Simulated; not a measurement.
# CH3Co (charge +1): geometry relaxation

CH3Co, charge +1, multiplicity 2, SMILES [CH3][Co+], computed with UKS PBE-D4/def2-SVP.

The geometry comes from this level: GFN2-xTB. Figures and captions count atoms from 1; the log counts them from 0 in places.

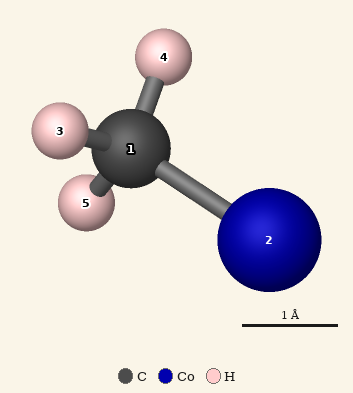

The input geometry (ball-and-stick view, seen at a tilt; atoms are numbered from 1 in the order of the input). Sticks mark near contacts.

Key numbers:

| quantity | value |
| --- | --- |
| outcome | converged |
| total energy | −38689.5817 eV |
| mean-field energy | −38689.5350 eV |
| ⟨S²⟩ | 1.757 |
| SCF solution under orbital rotations | stable |
| largest force (length of the vector) at the end | 0.030 eV/Å |
| hardware | 4 threads of AMD EPYC (Zen 4), 64 GiB of memory available, shared host |
| wall time | 15 s (CPU time 56 s) |
| peak memory | 0.18 GiB |

Notes:

⟨S²⟩ is 1.76 against 0.75 for a pure state: the solution is spin-contaminated.

The input:
```yaml
crystal:
  periodic: [false, false, false]
  atoms:
    - { symbol: C, position_ang: [-1.44641, 0.10151, 0.32724] }
    - { symbol: Co, position_ang: [0.38785, -0.0272, -0.08772] }
    - { symbol: H, position_ang: [-1.69204, -0.565, 1.16297] }
    - { symbol: H, position_ang: [-1.69808, 1.13091, 0.61013] }
    - { symbol: H, position_ang: [-2.05105, -0.18408, -0.54226] }
magnetization:
  spin_polarized: true
  initial_magnetization: 1
total_charge: 1
basis:
  gaussian: { orbitals: def2-SVP }
hamiltonian:
  xc: pbe
  dispersion: d4
relax:
  f_tol: 0.03
  max_steps: 200
```

Launch command:
```bash
dft run input.yaml --threads 4 --pin off --max-ram 10240MiB --backend cpu --events-out ev --progress --plain --runs-dir out
```

Log:
```
The last accepted step is kept in [file] (removed where the run ends without a failure and the disk answers)
Engine: dft, x86_64-unknown-linux-gnu
Functional definition: PBE
  parameter kappa = 0.804
  parameter beta = 0.06672455060314922
  exchange = pbe_x(kappa = kappa, mu = beta*pi^2/3)
  correlation = pbe_c(beta = beta)
718 factors; their error is unknown
mean field evaluation 1: about -38655.7778 eV, gradient 1.0e2 eV
mean field evaluation 2: about -38092.8595 eV, gradient 2.2e2 eV
mean field evaluation 4: about -38541.2971 eV, gradient 1.5e2 eV
mean field evaluation 8: about -38689.3719 eV, gradient 3.1e0 eV
mean field evaluation 16: about -38689.4615 eV, gradient 3.2e-2 eV
mean field evaluation 32: about -38688.7194 eV, gradient 7.7e0 eV
mean field evaluation 64: about -38689.4563 eV, gradient 9.2e-1 eV
mean field evaluation 96: about -38689.4582 eV, gradient 6.1e-9 eV
mean field evaluation 128: about -38688.5184 eV, gradient 9.2e-1 eV
mean field evaluation 160: about -38689.4570 eV, gradient 2.1e-1 eV
mean field evaluation 192: about -38689.3898 eV, gradient 1.1e-1 eV
mean field -38689.46161988 eV, -1421.8114898717 hartree, gradient 4.7e-8 eV, S^2 1.660307; 10 other end points of the search recorded, 0 dependent functions left out
the calculation of the forces begins
reference -38689.46166455 eV, -1421.8114915134 hartree; 18, 17 occupied and 42, 43 virtual orbitals, 718 factors
relax step   1: F+E_penalty+E_count = -38689.50797550 eV  Δ(F+E_penalty+E_count) = +0.000e0 eV  max|allowed force component| = 6.731e-1 eV/Å  Δτ_max = 0.0000 Å  (1009 SCF iters, accepted)
these checks for a lower state are left out or cut short: starts, cluster_reference, orbital_swaps, neighbouring_geometries, increment
718 factors; their error is unknown
mean field evaluation 224: about -38689.5217 eV, gradient 3.5e-2 eV
mean field -38689.52178213 eV, -1421.8137007937 hartree, gradient 1.1e-8 eV, S^2 1.754670; 1 other end points of the search recorded, 0 dependent functions left out
the calculation of the forces begins
reference -38689.52182511 eV, -1421.8137023731 hartree; 18, 17 occupied and 42, 43 virtual orbitals, 718 factors
relax step   2: F+E_penalty+E_count = -38689.56817822 eV  Δ(F+E_penalty+E_count) = -6.020e-2 eV  max|allowed force component| = 4.977e-1 eV/Å  Δτ_max = 0.0406 Å  (184 SCF iters, accepted)
these checks for a lower state are left out or cut short: starts, cluster_reference, orbital_swaps, neighbouring_geometries, increment
718 factors; their error is unknown
mean field evaluation 256: about -38689.5333 eV, gradient 9.9e-6 eV
mean field -38689.53334433 eV, -1421.8141256964 hartree, gradient 9.9e-6 eV, S^2 1.756794; 0 other end points of the search recorded, 0 dependent functions left out
the calculation of the forces begins
reference -38689.53338646 eV, -1421.8141272449 hartree; 18, 17 occupied and 42, 43 virtual orbitals, 718 factors
relax step   3: F+E_penalty+E_count = -38689.57990199 eV  Δ(F+E_penalty+E_count) = -1.172e-2 eV  max|allowed force component| = 1.120e-1 eV/Å  Δτ_max = 0.0357 Å  (66 SCF iters, accepted)
these checks for a lower state are left out or cut short: starts, cluster_reference, orbital_swaps, neighbouring_geometries, increment
718 factors; their error is unknown
mean field -38689.53485456 eV, -1421.8141811965 hartree, gradient 6.9e-6 eV, S^2 1.756616; 0 other end points of the search recorded, 0 dependent functions left out
the calculation of the forces begins
reference -38689.53489692 eV, -1421.8141827533 hartree; 18, 17 occupied and 42, 43 virtual orbitals, 718 factors
relax step   4: F+E_penalty+E_count = -38689.58144193 eV  Δ(F+E_penalty+E_count) = -1.540e-3 eV  max|allowed force component| = 8.043e-2 eV/Å  Δτ_max = 0.0099 Å  (64 SCF iters, accepted)
these checks for a lower state are left out or cut short: starts, cluster_reference, orbital_swaps, neighbouring_geometries, increment
718 factors; their error is unknown
mean field -38689.53492326 eV, -1421.8141837211 hartree, gradient 6.3e-6 eV, S^2 1.756768; 0 other end points of the search recorded, 0 dependent functions left out
the calculation of the forces begins
reference -38689.53496570 eV, -1421.8141852806 hartree; 18, 17 occupied and 42, 43 virtual orbitals, 718 factors
relax step   5: F+E_penalty+E_count = -38689.58161905 eV  Δ(F+E_penalty+E_count) = -1.771e-4 eV  max|allowed force component| = 2.875e-2 eV/Å  Δτ_max = 0.0045 Å  (55 SCF iters, accepted)
718 factors; their error is unknown
mean field evaluation 288: about -38689.2010 eV, gradient 7.0e0 eV
mean field evaluation 320: about -38686.8721 eV, gradient 1.1e1 eV
mean field evaluation 352: about -38688.8851 eV, gradient 4.7e0 eV
mean field evaluation 384: about -38689.0518 eV, gradient 3.3e0 eV
mean field evaluation 416: about -38689.4322 eV, gradient 3.6e0 eV
```

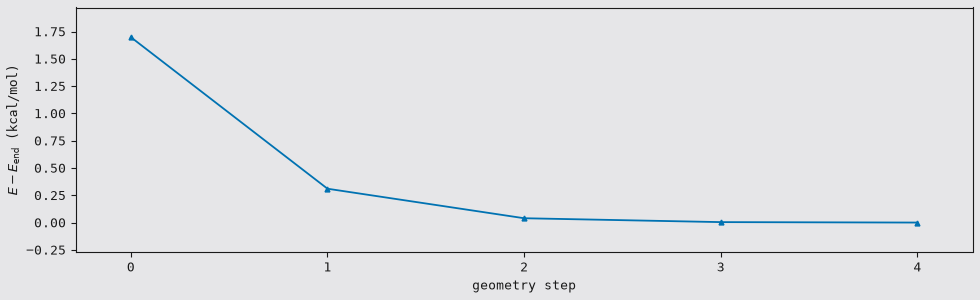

Progress of the relaxation, step by step (the first geometry is step 0 here and step 1 in the log).

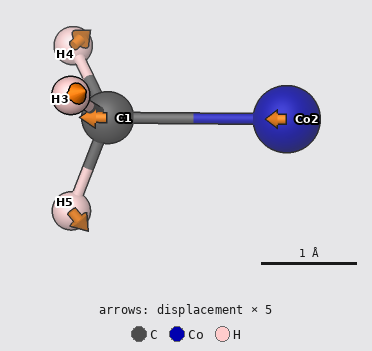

The starting structure with the displacements as orange arrows, magnified 5 times (ball-and-stick view, seen at a tilt). The two geometries are laid on each other by the best rigid fit. C1 moves most after the best rigid fit: 0.062 Å. By element the largest moves are C 0.062 Å, H 0.060 Å, Co 0.047 Å. Distances before and after: C1–H3 1.097 → 1.112 Å, C1–Co2 1.885 → 1.900 Å. Among the angles that change: Co2–C1–H4 110.1° → 104.4°, Co2–C1–H3 110.1° → 104.7°, H3–C1–H4 108.8° → 113.9°. Over 4 geometry steps the energy falls by 1.70 kcal/mol. Largest force component: 0.67 eV/Å at the start, 0.029 eV/Å at the end. (Atoms are counted from 1 in the order of the input.)

```
mean field -38689.53492326 eV, -1421.8141837211 hartree, gradient 6.3e-6 eV, S^2 1.756768; 10 other end points of the search recorded, 0 dependent functions left out
the calculation of the forces begins
reference -38689.53496570 eV, -1421.8141852806 hartree; 18, 17 occupied and 42, 43 virtual orbitals, 718 factors
Total energy: -38689.58166148 eV, -1421.8159013191 hartree
Atom 0 at    -1.506749     0.105165     0.341512 Å, force     0.028755     0.000658    -0.009574 eV/Å
Atom 1 at     0.341673    -0.023197    -0.078156 Å, force    -0.021539     0.000369     0.006182 eV/Å
Atom 2 at    -1.653050    -0.598984     1.189820 Å, force    -0.000860    -0.000399     0.000727 eV/Å
Atom 3 at    -1.656329     1.173882     0.610910 Å, force    -0.002774     0.001179     0.002643 eV/Å
Atom 4 at    -2.025275    -0.200726    -0.593726 Å, force    -0.003583    -0.001807     0.000021 eV/Å
Dipole moment:     0.288688    -0.019771    -0.065862 e Å
```

Trajectory as extended XYZ (Å, eV, eV/Å), 5 frames, from step=1 to step=5:
```
5
Properties=species:S:1:pos:R:3:forces:R:3 step=1 energy=-38689.50798
C    -1.4464    0.1015    0.3272   -0.3858   0.0026   0.1121
Co    0.3878   -0.0272   -0.0877   -0.0652   0.0273  -0.0113
H    -1.6920   -0.5650    1.1630    0.1860  -0.4425   0.4481
H    -1.6981    1.1309    0.6101    0.2542   0.6618   0.1242
H    -2.0511   -0.1841   -0.5423    0.0108  -0.2493  -0.6731
5
Properties=species:S:1:pos:R:3:forces:R:3 step=2 energy=-38689.56818
C    -1.4749    0.1020    0.3354   -0.4977   0.0428   0.1026
Co    0.3568   -0.0212   -0.0851    0.0886  -0.0082  -0.0177
H    -1.6766   -0.5865    1.1828    0.1542  -0.1059   0.0737
H    -1.6702    1.1602    0.6139    0.1456   0.1039  -0.0197
H    -2.0349   -0.1983   -0.5767    0.1093  -0.0325  -0.1389
5
Properties=species:S:1:pos:R:3:forces:R:3 step=3 energy=-38689.57990
C    -1.5097    0.1045    0.3432   -0.0610   0.0047   0.0134
Co    0.3279   -0.0209   -0.0766    0.1120  -0.0104  -0.0225
H    -1.6493   -0.6036    1.1940   -0.0253   0.0806  -0.0843
H    -1.6489    1.1787    0.6101   -0.0300  -0.1013  -0.0093
H    -2.0196   -0.2025   -0.6003    0.0042   0.0264   0.1026
5
Properties=species:S:1:pos:R:3:forces:R:3 step=4 energy=-38689.58144
C    -1.5036    0.1044    0.3414   -0.0804   0.0097   0.0135
Co    0.3375   -0.0216   -0.0787    0.0541  -0.0061  -0.0096
H    -1.6551   -0.5991    1.1906    0.0097   0.0143  -0.0193
H    -1.6546    1.1741    0.6113    0.0035  -0.0271  -0.0082
H    -2.0239   -0.2017   -0.5943    0.0132   0.0092   0.0236
5
Properties=species:S:1:pos:R:3:forces:R:3 step=5 energy=-38689.58162
C    -1.5067    0.1052    0.3415    0.0288   0.0007  -0.0096
Co    0.3417   -0.0232   -0.0782   -0.0215   0.0004   0.0062
H    -1.6530   -0.5990    1.1898   -0.0009  -0.0004   0.0007
H    -1.6563    1.1739    0.6109   -0.0028   0.0012   0.0026
H    -2.0253   -0.2007   -0.5937   -0.0036  -0.0018   0.0000
```
